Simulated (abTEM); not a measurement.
# Atom columns of NiS along [001]: a STEM simulation

NiS in the hexagonal space group P6₃/mmc, a = 3.467 Å and c = 5.183 Å. Multislice simulation (abTEM) with 300 keV electrons focused to a probe of 25 mrad half-angle, through 21 Å of crystal along [001], averaged over 2 snapshots of vibrating atoms. The potential is that of free atoms plus the change by bonding from a PBE density from GPAW (a 450 eV cutoff and 6 × 6 × 4 k-points). The annular bright-field detector collects from 12 to 25 mrad. Columns that are equal by symmetry are averaged. Symbols in the lower left quarter mark the atom columns.

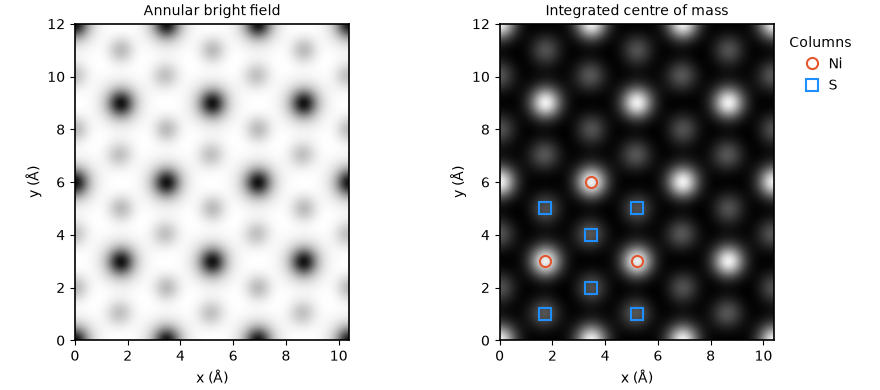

In the annular bright field atoms are dark: the Ni column lies about 28 % under the open gap and S about 7 %. The integrated centre-of-mass signal is built from the deflection of the beam and is bright on the atoms; here the Ni column is the brightest and S the faintest of the columns. In the length of one repeat the Ni column holds two atoms and the S column one.

Cost of the run (abTEM, STEM image, NiS): 79 s of wall time on 1 thread of Arm Neoverse N1, shared host.
